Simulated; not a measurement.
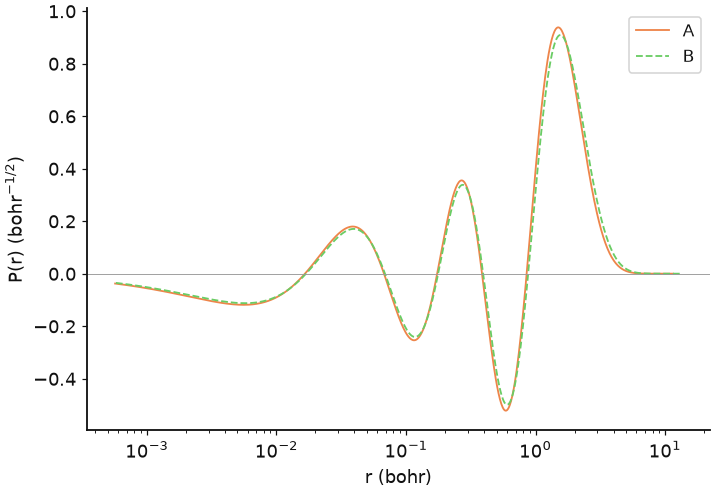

Two nuclei with the same 86 electrons, [Rn], were computed: Fr⁺; Ra²⁺. Theory: scalar-relativistic Kohn-Sham, LB94 model potential, spin-polarised, spherical densities, finite nucleus (computed with the in-house radial solver).

The plot shows P(r) = r R(r) of the 6s up orbital in both runs (large components where relativistic).

Question: Assign A and B.

Answer: A is Ra²⁺ (⟨r⟩ = 1.65 bohr, eigenvalue −53.8 eV); B is Fr⁺ (⟨r⟩ = 1.73 bohr, eigenvalue −39.7 eV). The larger nuclear charge pulls the orbital in.

Cost: two timed runs behind this took 13 s of wall time each, on one thread (processor not recorded).
